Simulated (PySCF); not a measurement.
# Na3I3 ((NaI)3 ring): levels of theory compared

Aim: a comparison of 6 runs (HF/STO-3G, HF/def2-SVP, HF/3-21G, PBE0/def2-SVP, wB97X/def2-SVP, MP2/STO-3G) of Na3I3 ((NaI)3 ring). 

Program for the calculation: PySCF 2.14.0.

**1. The molecule**

The species is Na3I3 (6 atoms), meant as a singlet with charge 0. The shape comes from GFN2-xTB, which is rough for such elements, and wasn't checked as a minimum.

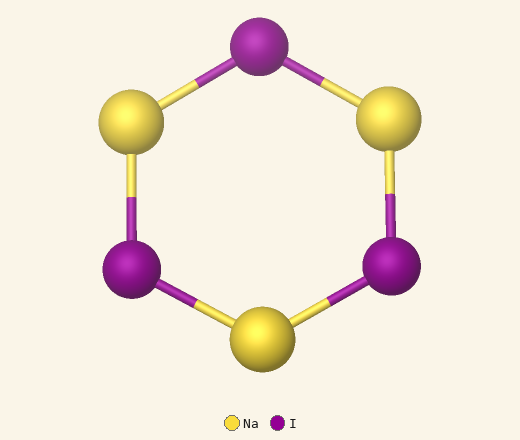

The structure, seen from a chosen angle (sodium yellow, iodine purple).

**2. Energy and forces at HF/STO-3G (run 1)**

File calc.py:

```python
import pyscf.grad
from pyscf import gto

molecule = gto.Mole()
molecule.atom = '''
Na     3.501398    -4.281704     0.565538
I     -1.385717    -5.062557    -2.000596
Na    -4.851834    -0.728319    -2.527906
I     -3.533901     4.326452    -0.577255
Na     1.374379     5.017790     1.975595
I      4.895657     0.728338     2.564623
'''
molecule.max_memory = 1860
molecule.unit = 'bohr'
molecule.verbose = 4
molecule.basis = 'sto-3g'
molecule.build()

mf = molecule.RHF()
mf.conv_tol = 1e-10
mf.kernel()
if not mf.converged:
    mf = mf.newton().run(mf.mo_coeff, mf.mo_occ)

etot = mf.e_tot
print('Final energy', etot)
grad = mf.Gradients().kernel()
dip = mf.dip_moment()
pop, q = mf.mulliken_pop()
```

The run is started by

```bash
$ OMP_NUM_THREADS=1 python calc.py
```

Standard output:

```text
PySCF version 2.14.0

[... 54 lines left out ...]
converged SCF energy = -21032.0391904177
Final energy -21032.03919041769
[... 12 lines left out ...]
Dipole moment(X, Y, Z, Debye):  0.09914,  0.03847,  0.05634
[... 115 lines left out ...]
charge of    5I =     -0.76893
```

Run time: 26 s. Hardware: 1 thread of Intel Xeon at 2.70GHz, shared host; peak memory 0.25 GiB.

**3. Energy and gradient at HF/def2-SVP (core potential) (run 2)**

File calc.py:

```python
from pyscf import gto, scf

molecule = gto.Mole()
molecule.atom = '''
Na       1.852860      -2.265780       0.299270
I       -0.733290      -2.678990      -1.058670
Na      -2.567480      -0.385410      -1.337710
I       -1.870060       2.289460      -0.305470
Na       0.727290       2.655300       1.045440
I        2.590670       0.385420       1.357140
'''
molecule.basis = 'def2-svp'
molecule.max_memory = 1860
molecule.ecp = {'I': 'def2-svp'}
molecule.verbose = 4
molecule.build()

mf = scf.RHF(molecule)
mf.conv_tol = 1e-10
mf.kernel()
if not mf.converged:
    mf = mf.newton().run(mf.mo_coeff, mf.mo_occ)

etot = mf.e_tot
print('Final energy', etot)
grad = mf.nuc_grad_method().kernel()
dip = mf.dip_moment()
pop, q = mf.mulliken_pop()
```

The run is started by

```bash
$ OMP_NUM_THREADS=1 python calc.py
```

Standard output:

```text
PySCF version 2.14.0

[... 60 lines left out ...]
converged SCF energy = -1375.7059658065
Final energy -1375.705965806505
[... 12 lines left out ...]
Dipole moment(X, Y, Z, Debye):  0.08513,  0.03136,  0.04811
[... 130 lines left out ...]
charge of    5I =     -0.66222
```

It took 38 s on 1 thread of Intel Xeon at 2.70GHz, shared host; peak memory 0.34 GiB.

Run 3 isn't shown in full; the table further down has it.

**4. Energy and gradient at PBE0/def2-SVP (core potential) (run 4)**

File calc.py:

```python
from pyscf import gto, dft

molecule = gto.M(
    atom='''
Na     1.852860    -2.265780     0.299270
I     -0.733290    -2.678990    -1.058670
Na    -2.567480    -0.385410    -1.337710
I     -1.870060     2.289460    -0.305470
Na     0.727290     2.655300     1.045440
I      2.590670     0.385420     1.357140
''',
    verbose=4,
    max_memory=1860,
    charge=0,
    ecp={'I': 'def2-svp'},
    basis='def2-svp',
    spin=0,
)

calc0 = dft.RKS(molecule)
calc0.xc = 'pbe0'
calc0.conv_tol = 1e-10
calc0.grids.level = 5
calc0.kernel()
if not calc0.converged:
    calc0 = calc0.newton().run(calc0.mo_coeff, calc0.mo_occ)

e_tot = calc0.e_tot
print(f'total energy: {e_tot:.8f} hartree')
grad = calc0.nuc_grad_method().kernel()
dip = calc0.dip_moment()
pop, q = calc0.mulliken_pop()
```

The run is started by

```bash
$ OMP_NUM_THREADS=1 python calc.py
```

Standard output:

```text
PySCF version 2.14.0

[... 54 lines left out ...]
WARN: HOMO 0.039871826943105 == LUMO 0.0403354964715723
[... 22 lines left out ...]
converged SCF energy = -1379.86385892255
total energy: -1379.86385892 hartree
[... 13 lines left out ...]
Dipole moment(X, Y, Z, Debye):  0.07907,  0.02994,  0.04491
[... 130 lines left out ...]
charge of    5I =     -0.57622
```

Wall time 82 s (1 thread of Intel Xeon at 2.70GHz, shared host); peak memory 1.3 GiB.

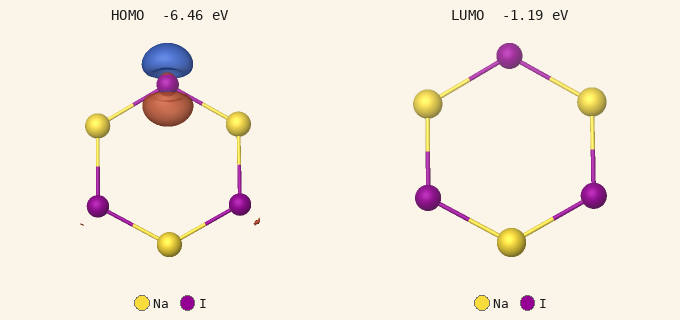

Frontier orbitals of this run, surfaces at ±0.2 Å^-3/2.

Run 5 isn't shown in full; the table further down has it.

**5. Energy and gradient at MP2/STO-3G (run 6)**

File run.py:

```python
# (NaI)3 ring
from pyscf import gto, scf, mp

mol = gto.Mole()
mol.atom = '''
Na     3.501398    -4.281704     0.565538
I     -1.385717    -5.062557    -2.000596
Na    -4.851834    -0.728319    -2.527906
I     -3.533901     4.326452    -0.577255
Na     1.374379     5.017790     1.975595
I      4.895657     0.728338     2.564623
'''
mol.basis = 'sto-3g'
mol.verbose = 4
mol.unit = 'bohr'
mol.charge = 0
mol.max_memory = 1860
mol.build()

hf = scf.RHF(mol)
hf.conv_tol = 1e-10
hf.kernel()
if not hf.converged:
    hf = hf.newton().run(hf.mo_coeff, hf.mo_occ)

pt = mp.MP2(hf, frozen=57).run()
energy = pt.e_tot
print('Final energy', energy)
grad = pt.nuc_grad_method().kernel()
hf.analyze()
```

The run is started by

```bash
$ OMP_NUM_THREADS=1 python run.py
```

Standard output:

```text
PySCF version 2.14.0

[... 75 lines left out ...]
Nuclear Repulsion Energy =            1690.425343094129630
[... 15 lines left out ...]
MO #10  energy= -168.250063210519  occ= 2
[... 13 lines left out ...]
MO #24  energy= -32.3559449695391  occ= 2
[... 13 lines left out ...]
MO #38  energy= -23.1716020480718  occ= 2
[... 13 lines left out ...]
MO #52  energy= -4.97717457118829  occ= 2
[... 13 lines left out ...]
MO #66  energy= -1.78405111745741  occ= 2
[... 13 lines left out ...]
MO #80  energy= -1.4736380694967   occ= 2
[... 13 lines left out ...]
MO #94  energy= -0.186319579179364 occ= 2
[... 13 lines left out ...]
MO #108 energy= 0.802599543138606  occ= 0
[... 117 lines left out ...]
Dipole moment(X, Y, Z, Debye):  0.09914,  0.03847,  0.05634
```

It took 51 s on 1 thread of Intel Xeon at 2.70GHz, shared host; peak memory 1.3 GiB.

**6. The series**

| run | level | core potential | integration grid | frozen core orbitals | energy (Eh) | dipole moment (D) of the reference | HOMO energy (eV) | LUMO energy (eV) | wall time |
| --- | --- | --- | --- | --- | --- | --- | --- | --- | --- |
| 1 | HF/STO-3G | – | – | – | -21032.039190 | 0.12 | -5.03 | 11.31 | 26 s |
| 2 | HF/def2-SVP (core potential) | def2-svp | – | – | -1375.705966 | 0.10 | -8.86 | 0.47 | 38 s |
| 3 | HF/3-21G | – | – | – | -21144.865735 | 0.11 | -8.82 | 0.32 | 30 s |
| 4 | PBE0/def2-SVP (core potential) | def2-svp | 5 | – | -1379.863859 | 0.10 | -6.46 | -1.19 | 82 s |
| 5 | wB97X/def2-SVP (core potential) | def2-svp | 5 | – | -1380.248510 | 0.10 | -8.55 | 0.41 | 2.1 min |
| 6 | MP2/STO-3G | – | – | 57 | -21032.162134 | 0.12 | -5.03 | 11.31 | 51 s |

**7. Outcome**

| quantity | value |
| --- | --- |
| run 6: total energy | -21032.16213 Eh |
| run 6: dipole moment (Hartree–Fock density) | 0.12 D |
| run 6: HOMO energy (Hartree–Fock orbitals) | -5.03 eV |
| run 6: LUMO energy (Hartree–Fock orbitals) | 11.31 eV |
| run 6: HOMO–LUMO gap (Hartree–Fock orbitals) | 16.33 eV |
| run 6: correlation energy (57 core orbitals frozen) | -122.9 mEh |
| run 6: largest force on an atom | 1.539 eV/Å |

In words: Among the runs that give it from their own density at one geometry, the dipole moment runs from 0.10 D (PBE0/def2-SVP) to 0.12 D (HF/STO-3G). The two ends differ in method and basis and treatment of relativity. Among the like runs compared (one geometry, species and surroundings), the HOMO–LUMO gap runs from 5.26 eV (PBE0/def2-SVP) to 16.33 eV (HF/STO-3G). Totals of different functionals can't be ranked against each other. Some runs of one species differ in core potentials or relativity; totals across that change don't compare. In runs 1, 6 the basis is minimal, so dipoles, gaps and forces are rough. In runs 1, 3, 6 relativity is left out where basis or elements ask for it. All runs together took 5.9 min, the longest 2.1 min.
